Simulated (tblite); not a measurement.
**Run report: C5H5Ga, polarizability calculation**

C5H5Ga, computed with GFN2-xTB, U-SCC (tblite 0.8.0).

The geometry comes from this level: GFN2-xTB.

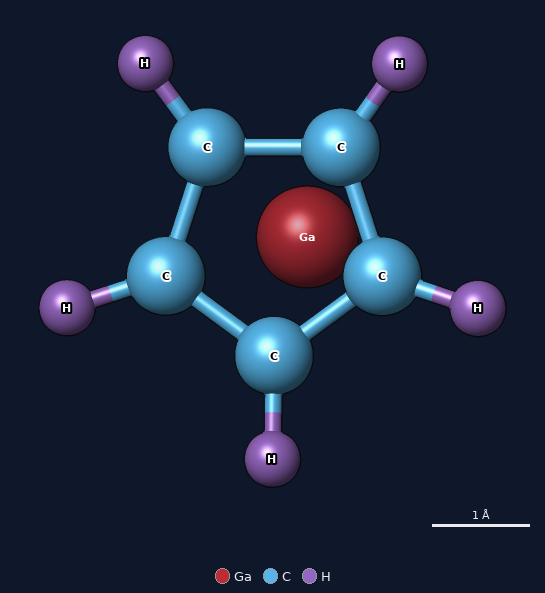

**Figure 1.** The structure as given in the input (ball-and-stick view, seen at a tilt). Sticks mark near contacts.

## The input (run.py)
```python
import json
import numpy as np
from tblite.interface import Calculator
from tblite.library import ffi

symbols = ["Ga", "C", "C", "C", "C", "C", "H", "H", "H", "H", "H"]
numbers = np.array([31, 6, 6, 6, 6, 6, 1, 1, 1, 1, 1])
positions = np.array([
    [-0.023310, 0.028610, -2.055610],
    [-0.903960, 0.778970, 0.178470],
    [0.465210, 1.100680, 0.158720],
    [1.193550, -0.102020, 0.131660],
    [0.274480, -1.166930, 0.135330],
    [-1.021640, -0.622160, 0.164830],
    [-1.714960, 1.479630, 0.304260],
    [0.881750, 2.090280, 0.266900],
    [2.265420, -0.193660, 0.216520],
    [0.522130, -2.213610, 0.222600],
    [-1.938690, -1.179770, 0.276310],
]) / 0.52917721  # angstrom to bohr

def dipole(field):
    calc = Calculator("GFN2-xTB", numbers, positions, charge=0, uhf=0)
    calc.set("verbosity", 0)
    calc.set("accuracy", 0.01)
    calc.set("max-iter", 100)
    calc.add("spin-polarization", 1.0)
    calc.add("electric-field", ffi.new("double[3]", list(field)))
    return calc.singlepoint()

F = 0.001  # field step, atomic units
wfn = dipole([0.0, 0.0, 0.0])
alpha = np.array([(dipole(F * v).get('dipole') - dipole(-F * v).get('dipole')) / (2 * F) for v in np.eye(3)])
print(f"E = {wfn.get('energy'):.8f} Eh")
print("polarizability tensor (bohr^3)")
for row in alpha:
    print("".join(f"{v:12.4f}" for v in row))
w = np.linalg.eigvalsh((alpha + alpha.T) / 2)
print("principal values", np.round(w, 3), " isotropic %.3f" % w.mean())
out = {k: np.asarray(wfn.get(k)).tolist() for k in ("energy", "gradient", "charges", "dipole", "orbital-energies", "orbital-occupations")}
out.update(symbols=symbols, positions=(positions * 0.529177210903).tolist(), alpha=alpha.tolist())
json.dump(out, open("results.json", "w"))
```

Machine: 1 thread of Arm Neoverse N1, 24 GiB of memory available, shared host.

Run as:
```bash
python run.py
```

## Log
```
E = -14.43432573 Eh
polarizability tensor (bohr^3)
     71.2600     -0.0031     -0.4119
     -0.0030     71.2796      0.1261
     -0.4121      0.1263     55.8980
principal values [55.886 71.268 71.284]  isotropic 66.146
```

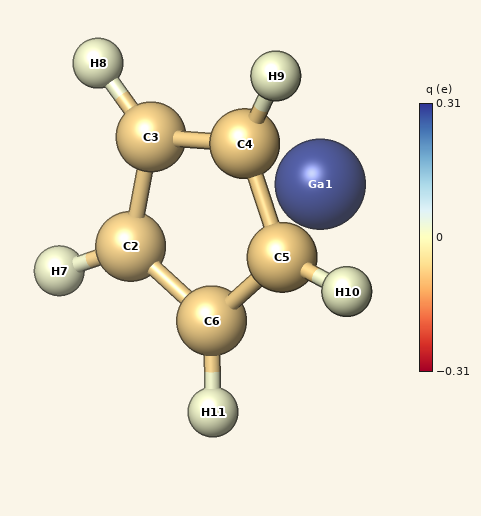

**Figure 2.** Mulliken charges, as the colour of each atom (ball-and-stick view, seen at a tilt; atoms are numbered from 1 in the order of the input). By element: Ga +0.29, C −0.07 and H +0.02 e.

## Key numbers

| quantity | value |
| --- | --- |
| outcome | converged |
| total energy | −14.434326 hartree |
| basis functions | 34 |
| largest force | 0.020 eV/Å |
| HOMO | −9.58 eV |
| LUMO | −4.52 eV |
| dipole moment | 2.90 D |
| peak memory | 0.11 GiB |

## Remarks

Settings chosen away from the usual ones: field; max_iter; spinpol.

Timing: the tblite run behind this (11 atoms in its input) needed 0.26 s on one thread of Arm Neoverse N1. The machine was shared with other jobs.
